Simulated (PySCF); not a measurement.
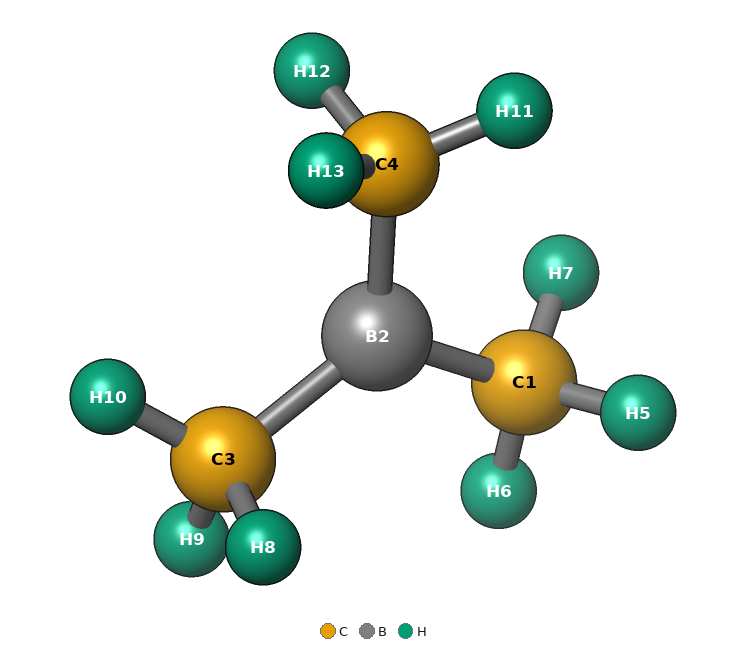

The geometry was computed by an optimisation with PBE0-D3(BJ)/def2-TZVP. No frequency run is at hand to confirm it as a minimum. Method: B97-2/pcJ-2 indirect spin-spin coupling, non-relativistic, gas phase (PySCF 2.14.0). Isotopes: 11B, 13C, 1H.

Give the spin–spin coupling constants of these pairs, with the number of bonds between them: C1/B2, B2/C4, B2/C3, B2/H13, B2/H12, B2/H9, B2/H6, B2/H7, B2/H11, B2/H10, B2/H8, B2/H5.

| pair | bonds apart | J (Hz) |
| --- | --- | --- |
| C1, B2 | 1 | 48.6 |
| B2, C4 | 1 | 48.5 |
| B2, C3 | 1 | 48.4 |
| B2, H13 | 2 | −3.8 |
| B2, H12 | 2 | −2.9 |
| B2, H9 | 2 | −3.9 |
| B2, H6 | 2 | −4.5 |
| B2, H7 | 2 | −3.3 |
| B2, H11 | 2 | −4.1 |
| B2, H10 | 2 | −4.0 |
| B2, H8 | 2 | −2.7 |
| B2, H5 | 2 | −2.9 |

Cost: the B97-2/pcJ-2 indirect spin-spin coupling run behind this (13 atoms in its input) needed 79 s of wall time on 2 threads of Intel Xeon at 2.5 GHz, with a peak memory of 1.6 GiB. The host was shared with other jobs, which can slow a run.
